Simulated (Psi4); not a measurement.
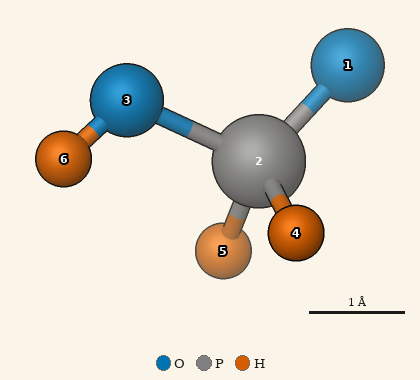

**Figure 1.** The structure as given in the input (ball-and-stick view, seen at a tilt; atoms are numbered from 1 in the order of the input).

# Excited-state calculation, with input and output: PH3O2

- system: PH3O2, SMILES O=[PH2]O
- method: TDDFT (BHLYP)/cc-pVDZ, RKS (Psi4 1.11)

The geometry comes from this level: GFN2-xTB.

### Log
```
Psi4 1.11 release

   => Loading Basis Set <=

    Name: CC-PVDZ
    Role: ORBITAL
    Keyword: BASIS

         ---------------------------------------------------------
                                   SCF
                              RKS Reference
                        1 Threads,   1525 MiB Core
         ---------------------------------------------------------

  ==> Geometry <==

    Molecular point group: c1
    Full point group: C1

    Geometry (in Bohr), charge = 0, multiplicity = 1:

       Center              X                  Y                   Z               Mass
    ------------   -----------------  -----------------  -----------------  -----------------
         O           -0.511706812329    -1.981443973241    -1.466138045405    15.994914619570
         P           -0.273147792329     0.544685216759    -0.451147245405    30.973761998420
         O            1.044633827671     0.535293276759     2.266997014595    15.994914619570
         H           -2.520788042329     1.841793226759    -0.045215175405     1.007825032230
         H            1.197153627671     2.214333836759    -1.847768235405     1.007825032230
         H            1.260421657671     2.155374386759     3.048001924595     1.007825032230

  Running in c1 symmetry.

  Rotational constants: A =      0.99113  B =      0.29132  C =      0.24076 [cm^-1]
  Rotational constants: A =  29713.37886  B =   8733.52334  C =   7217.87212 [MHz]
  Nuclear repulsion =  125.548169897646829

  Charge       = 0
  Multiplicity = 1
  Electrons    = 34
  Nalpha       = 17
  Nbeta        = 17

  ==> Algorithm <==

  SCF Algorithm Type is PK.
  DIIS enabled.
  MOM disabled.
  Fractional occupation disabled.
  Guess Type is SAD.
  Energy threshold   = 1.00e-06
  Density threshold  = 1.00e-06
  Integral threshold = 1.00e-12

  ==> Primary Basis <==

  Basis Set: CC-PVDZ
    Blend: CC-PVDZ
    Number of shells: 29
    Number of basis functions: 61
    Number of Cartesian functions: 64
    Spherical Harmonics?: true
    Max angular momentum: 2

  ==> DFT Potential <==

   => LibXC <=

    Version 7.1.2

   => Composite Functional: BHANDHLYP <=

    BHandHLYP Hyb-GGA Exchange-Correlation Functional

    Defined through Gaussian implementation.

    Deriv               =              1
    GGA                 =           TRUE
    Meta                =          FALSE

    Exchange Hybrid     =           TRUE
    MP2 Hybrid          =          FALSE

   => Exchange Functionals <=

    0.5000         Becke 88

   => Exact (HF) Exchange <=

    0.5000               HF

   => Correlation Functionals <=

    1.0000   Lee, Yang & Parr

   => LibXC Density Thresholds  <==

    XC_HYB_GGA_XC_BHANDHLYP:  1.00E-15

   => Molecular Quadrature <=

    Radial Scheme          =       TREUTLER
    Pruning Scheme         =           NONE
    Nuclear Scheme         =       TREUTLER

    Blocking Scheme        =         OCTREE
    BS radius alpha        =              1
    Pruning alpha          =              1
    Radial Points          =             99
    Spherical Points       =            590
    Total Points           =         333281
    Total Blocks           =           2468
    Max Points             =            256
    Max Functions          =             61
    Weights Tolerance      =       1.00E-15

  ==> Integral Setup <==

  Using in-core PK algorithm.
   Calculation information:
      Number of atoms:                   6
      Number of AO shells:              29
      Number of primitives:            109
      Number of atomic orbitals:        64
      Number of basis functions:        61

      Integral cutoff                 1.00e-12
      Number of threads:                 1

  Performing in-core PK
  Using 3577772 doubles for integral storage.
  We computed 94615 shell quartets total.
  Whereas there are 94830 unique shell quartets.

  ==> DiskJK: Disk-Based J/K Matrices <==

    J tasked:                  Yes
    K tasked:                  Yes
    wK tasked:                  No
    Memory [MiB]:              593
    Schwarz Cutoff:          1E-12

  Cached 100.0% of DFT collocation blocks in 0.538 [GiB].

  Minimum eigenvalue in the overlap matrix is 1.5811558394E-02.
  Reciprocal condition number of the overlap matrix is 3.8827936104E-03.
    Using symmetric orthogonalization.

  ==> Pre-Iterations <==

  SCF Guess: Superposition of Atomic Densities via on-the-fly atomic UHF (no occupation information).

   -------------------------
    Irrep   Nso     Nmo
   -------------------------
     A         61      61
   -------------------------
    Total      61      61
   -------------------------

  ==> Iterations <==

                        Total Energy        Delta E     RMS |[F,P]|

   @RKS iter SAD:  -493.31955790118809   -4.93320e+02   0.00000e+00
   @RKS iter   1:  -493.30344612513335    1.61118e-02   1.23388e-02 ADIIS/DIIS
   @RKS iter   2:  -493.08969995026996    2.13746e-01   1.72208e-02 ADIIS/DIIS
   @RKS iter   3:  -493.52373365546629   -4.34034e-01   1.66032e-03 ADIIS/DIIS
   @RKS iter   4:  -493.52680666424965   -3.07301e-03   7.86836e-04 ADIIS/DIIS
   @RKS iter   5:  -493.52765210276658   -8.45439e-04   7.59724e-05 DIIS
   @RKS iter   6:  -493.52766368763025   -1.15849e-05   1.74607e-05 DIIS
   @RKS iter   7:  -493.52766429905557   -6.11425e-07   2.44437e-06 DIIS
   @RKS iter   8:  -493.52766431700547   -1.79499e-08   6.66338e-07 DIIS
  Energy and wave function converged.

  ==> Post-Iterations <==

   Electrons on quadrature grid:
      Ntotal   =   34.0000000819 ; deviation = 8.193e-08

    Orbital Energies [Eh]
    ---------------------

    Doubly Occupied:

       1A    -78.305262     2A    -19.727786     3A    -19.635567
       4A     -7.024461     5A     -5.087582     6A     -5.085754
       7A     -5.085057     8A     -1.207992     9A     -1.107908
      10A     -0.736474    11A     -0.633765    12A     -0.552332
      13A     -0.487504    14A     -0.446676    15A     -0.422502
      16A     -0.366733    17A     -0.348499

    Virtual:

      18A      0.061379    19A      0.096149    20A      0.120569
      21A      0.153648    22A      0.157760    23A      0.362671
      24A      0.440955    25A      0.467164    26A      0.525027
      27A      0.535912    28A      0.551355    29A      0.561552
      30A      0.628260    31A      0.714821    32A      0.878423
      33A      0.899658    34A      0.971642    35A      1.056478
      36A      1.128339    37A      1.168927    38A      1.206599
      39A      1.208202    40A      1.338022    41A      1.358607
      42A      1.389689    43A      1.475884    44A      1.497900
      45A      1.644460    46A      1.653969    47A      1.882061
      48A      2.000804    49A      2.105313    50A      2.122035
      51A      2.209275    52A      2.776773    53A      2.790491
      54A      2.836057    55A      2.875993    56A      2.998220
      57A      3.058451    58A      3.082895    59A      3.250282
      60A      3.443344    61A      3.739379

    Final Occupation by Irrep:
              A
    DOCC [    17 ]
    NA   [    17 ]
    NB   [    17 ]

  @RKS Final Energy:  -493.52766431700547

   => Energetics <=

    Nuclear Repulsion Energy =            125.5481698976468294
    One-Electron Energy =                -930.2172833368538249
    Two-Electron Energy =                 332.6361596731915142
    DFT Exchange-Correlation Energy =     -21.4947105509900105
    Empirical Dispersion Energy =           0.0000000000000000
    VV10 Nonlocal Energy =                  0.0000000000000000
    Total Energy =                       -493.5276643170054740

Computation Completed

Properties will be evaluated at   0.000000,   0.000000,   0.000000 [a0]

Properties computed using the SCF density matrix

 Multipole Moments:

 ------------------------------------------------------------------------------------
     Multipole            Electronic (a.u.)      Nuclear  (a.u.)        Total (a.u.)
 ------------------------------------------------------------------------------------

 L = 1.  Multiply by 2.5417464519 to convert [e a0] to [Debye]
 Dipole X            :         -0.0421967            0.1029865            0.0607897
 Dipole Y            :         -0.9315889            2.8125741            1.8809853
 Dipole Z            :         -0.2799991            0.7946816            0.5146825
 Magnitude           :                                                    1.9510764

 ------------------------------------------------------------------------------------

	total time  =          6 seconds =       0.10 minutes

******************************************************************************************
**********                               WARNING                                **********
**********       The names of excited state variables changed between 1.5       **********
**********     and 1.6. For a quick solution, remove the symmetry specifier     **********
**********   from the variable name. For full details, see 'Notes on Psivars'   **********
**********                        in the documentation.                         **********
******************************************************************************************

         ---------------------------------------------------------
                         TDSCF excitation energies
         ---------------------------------------------------------

  ==> Options <==

     Residual threshold  : 1.0000e-04
     Initial guess       : denominators
     Reference           : RHF
     Solver type         : RPA (Hamiltonian)

  ==> Requested Excitations <==

      5 singlet states with A symmetry

  ==> Seeking the lowest 5 singlet states with A symmetry

                        Generalized Hamiltonian Solver

  ==> Options <==

    Max number of iterations        = 60
    Eigenvector tolerance           = 1.0000e-04
    Max number of expansion vectors = 1000

  => Iterations <=
                              Max[D[value]]     Max[|R|]   # vectors
  HamiltonianSolver iter   1:   3.45022e-01  1.74407e-01     20
  HamiltonianSolver iter   2:   8.50309e-03  4.62883e-02     30
  HamiltonianSolver iter   3:   4.54914e-04  1.46058e-02     40
  HamiltonianSolver iter   4:   3.49346e-05  3.55021e-03     50
  HamiltonianSolver iter   5:   1.92475e-06  9.26669e-04     60
  HamiltonianSolver iter   6:   9.68262e-08  2.54080e-04     70
  HamiltonianSolver iter   7:   5.08880e-09  9.52366e-05     76      Converged

******************************************************************************************
**********                               WARNING                                **********
**********  Length-gauge rotatory strengths are **NOT** gauge-origin invariant  **********
******************************************************************************************

                                    Excitation Energy         Total Energy        Oscillator Strength             Rotatory Strength
     #   Sym: GS->ES (Trans)        au              eV              au          au (length)    au (velocity)    au (length)    au (velocity)
    ---- -------------------- --------------- --------------- --------------- --------------- --------------- --------------- ---------------
     1        A->A (1 A)       0.29014         7.89514        -493.23752       0.0197          0.0261          0.0000          0.0000
     2        A->A (1 A)       0.31792         8.65094        -493.20975       0.0008          0.0047          0.0001          0.0001
     3        A->A (1 A)       0.32444         8.82846        -493.20322       0.0317          0.0263         -0.0001         -0.0001
     4        A->A (1 A)       0.33678         9.16421        -493.19089       0.0109          0.0388         -0.0001         -0.0001
     5        A->A (1 A)       0.33970         9.24361        -493.18797       0.0440          0.0626          0.0003          0.0003

Contributing excitations and de-excitations
Only contributions with abs(coeff) > 1.00e-01 will be printed:

Excited State    1 (1 A):   0.29014 au   157.04 nm f = 0.0197
  Sums of squares: Xssq =  1.001175e+00; Yssq =  1.175282e-03; Xssq - Yssq =  1.000000e+00
     17a  ->  18a    -0.890394 (79.280%)
     17a  ->  20a    -0.344871 (11.894%)
     17a  ->  21a     0.260330 ( 6.777%)

Excited State    2 (1 A):   0.31792 au   143.32 nm f = 0.0008
  Sums of squares: Xssq =  1.000592e+00; Yssq =  5.919124e-04; Xssq - Yssq =  1.000000e+00
     17a  ->  18a     0.252152 ( 6.358%)
     17a  ->  19a    -0.392891 (15.436%)
     17a  ->  20a    -0.810591 (65.706%)
     17a  ->  21a    -0.336012 (11.290%)

Excited State    3 (1 A):   0.32444 au   140.44 nm f = 0.0317
  Sums of squares: Xssq =  1.002046e+00; Yssq =  2.046461e-03; Xssq - Yssq =  1.000000e+00
     14a  ->  20a    -0.113330 ( 1.284%)
     16a  ->  18a     0.828079 (68.572%)
     16a  ->  20a     0.423938 (17.972%)
     17a  ->  22a    -0.302126 ( 9.128%)

Excited State    4 (1 A):   0.33678 au   135.29 nm f = 0.0109
  Sums of squares: Xssq =  1.000742e+00; Yssq =  7.415218e-04; Xssq - Yssq =  1.000000e+00
     15a  ->  18a     0.924968 (85.557%)
     15a  ->  19a     0.259431 ( 6.730%)
     17a  ->  19a    -0.127285 ( 1.620%)
     17a  ->  20a     0.100447 ( 1.009%)
     17a  ->  21a    -0.141968 ( 2.016%)

Excited State    5 (1 A):   0.33970 au   134.13 nm f = 0.0440
  Sums of squares: Xssq =  1.001049e+00; Yssq =  1.048504e-03; Xssq - Yssq =  1.000000e+00
     16a  ->  18a     0.352811 (12.448%)
     16a  ->  19a    -0.313091 ( 9.803%)
     16a  ->  20a    -0.803813 (64.612%)
     16a  ->  21a    -0.343633 (11.808%)

******************************************************************************************
**********                               WARNING                                **********
**********       The names of excited state variables changed between 1.5       **********
**********     and 1.6. For a quick solution, remove the symmetry specifier     **********
**********   from the variable name. For full details, see 'Notes on Psivars'   **********
**********                        in the documentation.                         **********
******************************************************************************************

    Psi4 run time: 0:00:31.71
```

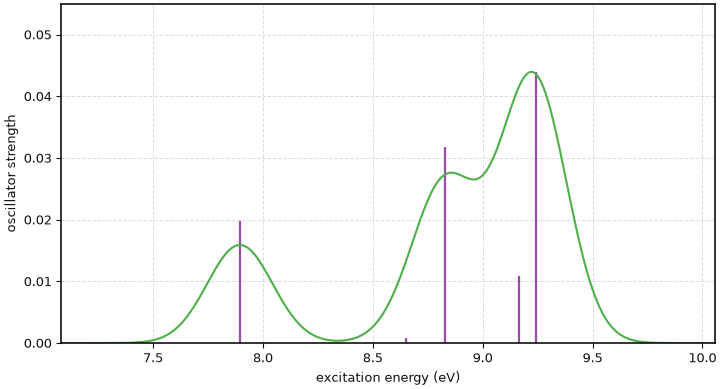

**Figure 2.** Computed excitations as sticks (degenerate states added up, dark ones marked on the axis), with a Gaussian envelope of 0.35 eV full width at half maximum, scaled to the tallest. Of the 5 states the lowest lies at 7.90 eV (f = 0.020); the strongest line is at 9.24 eV, or 134 nm (f = 0.044).

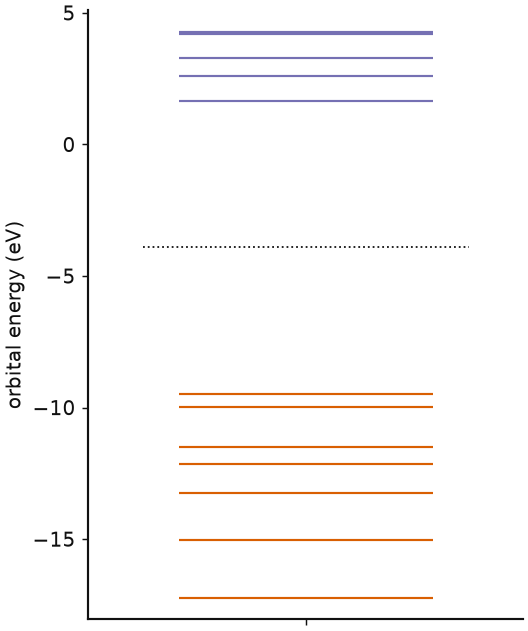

**Figure 3.** Orbital energies near the frontier; the dotted line parts filled from empty levels, and levels within 0.02 eV of each other stand side by side. Highest filled −9.48 eV, lowest empty 1.67 eV, 11.15 eV apart.

This output came from the following input.

### Input (h3o2p.in)
```python
memory 1600 mb

molecule system {
  0 1
  O     -0.54446789    -2.86644997    -1.71692957
  P     -0.30590887    -0.34032078    -0.70193877
  O      1.01187275    -0.34971272     2.01620549
  H     -2.55354912     0.95678723    -0.29600670
  H      1.16439255     1.32932784    -2.09855976
  H      1.22766058     1.27036839     2.79721040
  units bohr
  symmetry c1
}

set basis cc-pVDZ
set puream true
set scf_type pk
set dft_radial_points 99
set dft_spherical_points 590
set save_jk true

from psi4.driver.procrouting.response.scf_response import tdscf_excitations
E, wfn = energy("bhhlyp", return_wfn=True)
states = tdscf_excitations(wfn, states=5, tda=False)
```

Command:
```bash
psi4 h3o2p.in h3o2p.out -n 1
```

### Summary

| quantity | value |
| --- | --- |
| outcome | converged |
| total energy | −493.527664 hartree |
| basis functions | 61 |
| HOMO | −9.48 eV |
| LUMO | 1.67 eV |
| dipole moment | 4.96 D |
| lowest excitation | 7.90 eV |
| hardware | 1 thread of Intel Xeon (Sapphire Rapids), 16 GiB of memory available, shared host |
| wall time | 33 s |
| peak memory | 0.91 GiB |
